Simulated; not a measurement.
**Run report: CmAs, single-point calculation**

System: CmAs (4 atoms in the cell).
Method: DFT, revPBE, plane waves, PAW, spin-polarised.

The structure was built on a prototype by a generator; it need not be a known phase. Figures and captions count atoms from 1; the log counts them from 0 in places.

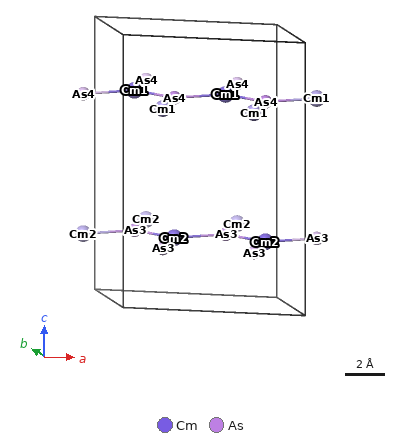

The structure (ball-and-stick view of the 2 × 1 repeat of the cell, with the vacuum cut short, seen slightly off an axis; neighbours outside the cell are drawn fainter; atoms are numbered from 1 in the order of the input). Near neighbours in the crystal (not all of them lie inside the picture): Cm has 3 As at 2.78 Å; As has 3 Cm at 2.78 Å.

**Results in brief**

- outcome: converged
- space group (tolerance 0.01 Å): P6₃/mmc (194)
- electrons treated: 66
- free energy: −42140.9387 eV
- Fermi energy: 2.414 eV
- net moment of the cell: 14.00 μB
- integrated absolute moment: 14.12 μB
- pressure: 0.42 GPa
- largest force (length of the vector): under 0.001 eV/Å
- hardware: 2 threads of Arm Neoverse V2, 24 GiB of memory available, shared host
- wall time: 25 s (CPU time 48 s)
- peak memory: 0.94 GiB

**Remarks**

Settings chosen away from the usual ones: hamiltonian.xc = "revpbe". The electronic state found may not be the lowest one. Spin–orbit coupling is left out, which matters for Cm.

**The input**
```yaml
crystal:
  lattice:
    - [4.808684513435, 1.077349040813e-10, 0.0]
    - [-2.404342256811, 4.164442947366, 0.0]
    - [0.0, 0.0, 14.7437759316]
  atoms:
    - { symbol: Cm, position: [0.3333333333333, 0.6666666666667, 0.25], spin: 7.0 }
    - { symbol: Cm, position: [0.6666666666667, 0.3333333333333, 0.75], spin: 7.0 }
    - { symbol: As, position: [0.3333333333333, 0.6666666666667, 0.75] }
    - { symbol: As, position: [0.6666666666667, 0.3333333333333, 0.25] }
basis:
  ecutwfc: 420
  ecutrho_ratio: 4
kpoints:
  mp_grid: { grid: [8, 8, 4] }
hamiltonian:
  xc: revpbe
scf:
  occupations: { method: gaussian, width: 0.05 }
output:
  forces: true
  stress: true
magnetization:
  spin_polarized: true
```

Command:
```bash
dft run input.yaml --threads 2 --pin off --max-ram 3072MiB --backend cpu --events-out ev --progress --plain --runs-dir out
```

**The program's output**
```
Engine: dft, aarch64-unknown-linux-gnu
Pseudopotentials: kind: paw
Pseudopotential: Cm, paw, valence charge 18, recommended cutoff 420 eV (normal), Cm.paw
Pseudopotential: As, paw, valence charge 15, recommended cutoff 420 eV (normal), As.paw
Functional definition: revPBE
  parameter kappa = 1.245
  parameter beta = 0.06672455060314922
  exchange = pbe_x(kappa = kappa, mu = beta*pi^2/3)
  correlation = pbe_c(beta = beta)
Crystal: 4 atoms, lattice volume = 295.251 Å³
Basis set: ecut = 420 eV, 5713 PW (Γ), exchange–correlation on 72×72×200 points (8 copies of the dense FFT grid, shifted against one another)
Bands: 48, of which v1, the nominal top of the filled ones, is band 33 counted from 1 (32 counted from 0)
Symmetry: 24 space group operations
Space group: P63/mmc (ITA 194), of the structure as read, at distance tolerance 6.7e-5 Å
Magnetic group: BNS 194.263 (UNI 1493), of the structure as read, at distance tolerance 6.7e-5 Å
k-points: 30 of 256
Non-local potential: Cm, projectors of the file, l = 0: 3, l = 1: 2, l = 2: 2, l = 3: 3
Non-local potential: As, projectors of the file, l = 0: 2, l = 1: 2, l = 2: 3, l = 3: 1
PAW form: soft (Blöchl's): semilocal exchange-correlation on the pseudo side does not see the compensation charge
PAW frozen core: Cm, regenerated for the run's functional, and the local potential with it (the file was generated under x = pbe(κ = 0.804, μ = 0.2195149727645171), c = pbe(β = 0.06672455060314922))
PAW frozen core: As, regenerated for the run's functional, and the local potential with it (the file was generated under x = pbe(κ = 0.804, μ = 0.2195149727645171), c = pbe(β = 0.06672455060314922))
PAW one-centre angular grid: Cm, 590 points (default); XC on 64 Gauss nodes
PAW one-centre angular grid: As, 590 points (default); XC on 64 Gauss nodes
Initial density: superposition of atomic densities (neutral atoms: chi_scale 0, normalization atom)
Starting moments: Σ|m| = 14 μB on 2 of 4 sites
Initial wavefunctions: pseudopotential atomic-orbital guess
Functional: x = revpbe(κ = 1.245, μ = 0.2195149727645171), c = pbe(β = 0.06672455060314922)
SCF iter   1: F=—  HF=-42143.529384 eV  |F-HF|=—  |Δ(HF+E_count)|=         —  Δρ=1.71e-2 (↑1.58e-2 ↓1.71e-2)  dr2=9.04e0  dr2_m=5.35e-2  M=14.000 μB ∫|m|=14.129 μB  β_m=0.30  ethr=3.10e-3  ⟨swp⟩=6.3  Hψ=11018  notcnv=0
Mixer restart at iter 1: flushing history
preconditioner: auto → Resta (q_TF=auto, 2.125 Å⁻¹)  ε∞=5.3  [insulator: Δε(μ)=1.767 eV  Ē_g=5.701 eV  σ=0.050 eV  W_gap=1.00  n_scr=50 (ndim 8)  ℏωp=11.8 eV  f_vac=0.420  D(μ)=0.00/eV (n_scr^D=0)  ε∞_Penn≈5.3]
spin=Collinear: Resta preconditioning applied to the charge; magnetization (m = ρ↑ − ρ↓) channel mixes plain (no charge-response kernel on spin).
SCF iter   2: F=—  HF=-42142.009212 eV  |F-HF|=—  |Δ(HF+E_count)|=    1.52e0  Δρ=1.15e-2 (↑1.10e-2 ↓1.15e-2)  dr2=4.33e0  dr2_m=2.36e-2  M=14.000 μB ∫|m|=14.145 μB  β_m=0.59  ethr=3.10e-3  ⟨swp⟩=2.1  Hψ=4403  notcnv=0  defer=294
SCF iter   3: F=—  HF=-42140.869353 eV  |F-HF|=—  |Δ(HF+E_count)|=    1.14e0  Δρ=3.75e-3 (↑3.31e-3 ↓3.75e-3)  dr2=3.22e-1  dr2_m=8.42e-3  M=14.000 μB ∫|m|=14.161 μB  β_m=0.66  ethr=3.10e-3  ⟨swp⟩=2.5  Hψ=4479  notcnv=0  defer=294
SCF iter   4: F=—  HF=-42140.891012 eV  |F-HF|=—  |Δ(HF+E_count)|=   2.17e-2  Δρ=2.26e-3 (↑1.55e-3 ↓2.26e-3)  dr2=1.03e-1  dr2_m=3.58e-3  M=14.000 μB ∫|m|=14.146 μB  β_m=0.78  ethr=4.88e-4  ⟨swp⟩=2.4  Hψ=5749  notcnv=0  defer=280
SCF iter   5: F=—  HF=-42140.918188 eV  |F-HF|=—  |Δ(HF+E_count)|=   2.72e-2  Δρ=5.72e-4 (↑5.72e-4 ↓5.01e-4)  dr2=1.46e-2  dr2_m=1.04e-4  M=14.000 μB ∫|m|=14.120 μB  β_m=0.89  ethr=1.56e-4  ⟨swp⟩=2.8  Hψ=5133  notcnv=0  defer=280
SCF iter   6: F=—  HF=-42140.930681 eV  |F-HF|=—  |Δ(HF+E_count)|=   1.25e-2  Δρ=3.68e-4 (↑3.57e-4 ↓3.68e-4)  dr2=3.21e-3  dr2_m=1.14e-5  M=14.000 μB ∫|m|=14.115 μB  β_m=0.95  ethr=2.21e-5  ⟨swp⟩=2.6  Hψ=5263  notcnv=0  defer=282
SCF iter   7: F=—  HF=-42140.937037 eV  |F-HF|=—  |Δ(HF+E_count)|=   6.36e-3  Δρ=4.04e-4 (↑4.04e-4 ↓1.15e-4)  dr2=7.37e-4  dr2_m=1.30e-4  M=14.000 μB ∫|m|=14.118 μB  β_m=0.91  ethr=4.86e-6  ⟨swp⟩=2.1  Hψ=5460  notcnv=0  defer=282
SCF iter   8: F=—  HF=-42140.938400 eV  |F-HF|=—  |Δ(HF+E_count)|=   1.36e-3  Δρ=5.44e-5 (↑4.66e-5 ↓5.44e-5)  dr2=8.66e-5  dr2_m=1.39e-6  M=14.000 μB ∫|m|=14.120 μB  β_m=0.95  ethr=1.12e-6  ⟨swp⟩=2.2  Hψ=4844  notcnv=0  defer=282
SCF iter   9: F=—  HF=-42140.938686 eV  |F-HF|=—  |Δ(HF+E_count)|=   2.87e-4  Δρ=1.79e-5 (↑1.50e-5 ↓1.79e-5)  dr2=7.20e-6  dr2_m=1.03e-7  M=14.000 μB ∫|m|=14.121 μB  β_m=0.98  ethr=1.31e-7  ⟨swp⟩=2.5  Hψ=4226  notcnv=0  defer=282
SCF iter  10: F=—  HF=-42140.938730 eV  |F-HF|=—  |Δ(HF+E_count)|=   4.33e-5  Δρ=7.62e-6 (↑7.62e-6 ↓5.21e-6)  dr2=8.43e-7  dr2_m=1.08e-8  M=14.000 μB ∫|m|=14.122 μB  β_m=0.99  ethr=1.09e-8  ⟨swp⟩=2.8  Hψ=4098  notcnv=0  defer=282
SCF iter  11: F=—  HF=-42140.938733 eV  |F-HF|=—  |Δ(HF+E_count)|=   2.97e-6  Δρ=1.54e-6 (↑1.41e-6 ↓1.54e-6)  dr2=6.36e-8  dr2_m=1.48e-10  M=14.000 μB ∫|m|=14.122 μB  β_m=0.99  ethr=1.28e-9  ⟨swp⟩=2.9  Hψ=4323  notcnv=0  defer=282
SCF iter  12: F=-42140.938733 eV  HF=-42140.938733 eV  |F-HF|=1.86e-8  |Δ(HF+E_count)|=   2.14e-7  Δρ=1.14e-6 (↑6.87e-7 ↓1.14e-6)  dr2=1.58e-8  dr2_m=2.81e-10  M=14.000 μB ∫|m|=14.122 μB  ethr=9.64e-11  ⟨swp⟩=2.0  Hψ=9345  notcnv=0
SCF 1 converged in 12 iterations: F = -42140.938733 eV  dr2 = 1.58e-8
  greatest PAW one-centre occupation: 0.999 electrons in one spin orbital (limit 2), on the As atom at site 3 (counted from 0), in its partial waves of l = 2
```

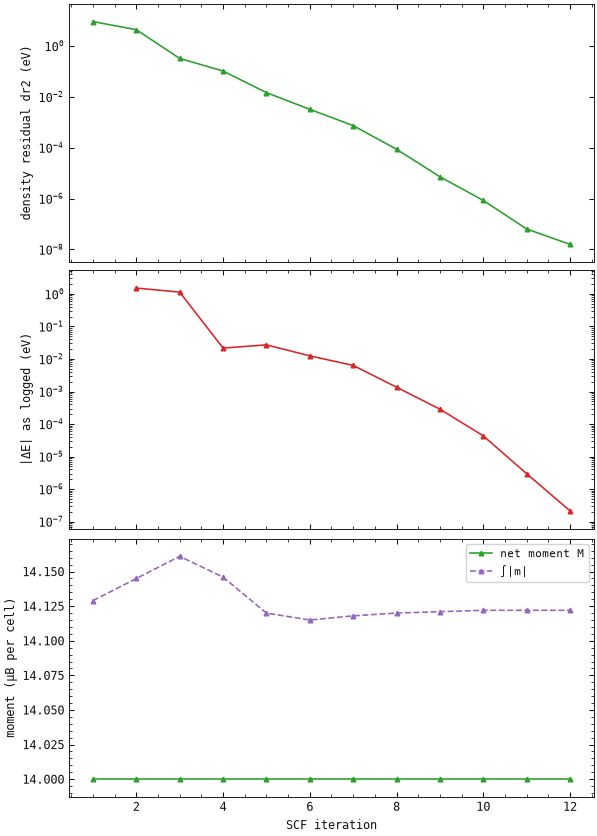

Convergence of the self-consistent field: density residual dr2, size of the energy change and magnetic moment against the SCF iteration. The residual falls at every step. The net moment stays at 14.0 μB per cell.

```
SCF converged after 12 iterations
Magnetization: 14.0000 μB (40.0000 up, 26.0000 down)
Absolute magnetization: 14.1194 μB (∫|ρ↑−ρ↓|, with the PAW one-centre terms)
Spin contamination: 0.0384 ħ² per cell (⟨S²⟩ above its minimum at these occupations)
Per-site moments (μB) at R_I (Å): [(6.584590669811083, 1.1452218105404162), (6.584590669811083, 1.1452218105404162), (-0.01898750503135162, 1.1452218105404162), (-0.01898750503135032, 1.1452218105404162)]
Free energy (F): -42140.938733 eV
Harris-Foulkes:  -42140.938733 eV  (|F-HF|=1.86e-8)
Internal energy: -42140.938733 eV  (E = F + TS)
E sigma→0 (E₀):  -42140.938733 eV
Fermi energy:    2.413653 eV
--- Per-component energies (eV) ---
  E_band       = -1068.273685
  E_kinetic    = 915.131726
  E_local      = -14576.629416  (includes V_loc(G=0)·N_el)
  E_nonlocal   = 232.795145
  E_hartree    = 6698.380891
  E_xc         = -506.523184
  E_vxc        = -536.011049  (∫ρ·V_xc dr)
  E_paw        = -31528.392962  (= ΣΔE_a)
  E_vpaw       = -500.314918  (= ΣTr[D̂ρ^β])
  E_aug_tail   = 0.000016  (compensation charges beyond the density's cutoff)
  E_ewald      = -3375.380476
  E_core_change = -0.320472  (= ΣΔE_core)
  E_smearing   = -0.000000  (= −TS)
  E_closure    = 0.000000  (closes the sum)
  Σ components = -42140.938733   (vs F -42140.938733, Δ=0.00e0)
--- Forces (eV/Å), atoms counted from 1 ---
  atom   1  Cm     0.00000000     0.00000000     0.00000000
  atom   2  Cm    -0.00000000     0.00000000    -0.00000000
  atom   3  As     0.00000000     0.00000000    -0.00000000
  atom   4  As    -0.00000000    -0.00000000     0.00000000
  max |Σ_I F_I| component: 1.62e-17 eV/Å
--- Stress (GPa, compression-positive) ---
        0.653506      -0.000000       0.000000
       -0.000000       0.653506       0.000000
        0.000000       0.000000      -0.036555
  P = ⅓ Tr σ = 0.4235 GPa (4.235 kbar)
```

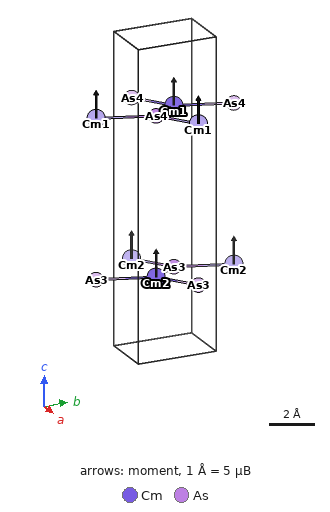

Magnetic moments of the sites as black arrows (ball-and-stick view of the cell of the calculation, with the vacuum cut short, seen slightly off an axis; neighbours outside the cell are drawn fainter; atoms are numbered from 1 in the order of the input); small moments hardly show. The run is collinear, so the axis drawn is arbitrary. Site moments: Cm1, Cm2 (6.58 μB). They are counted near the atoms and needn't add up to the moment of the cell.
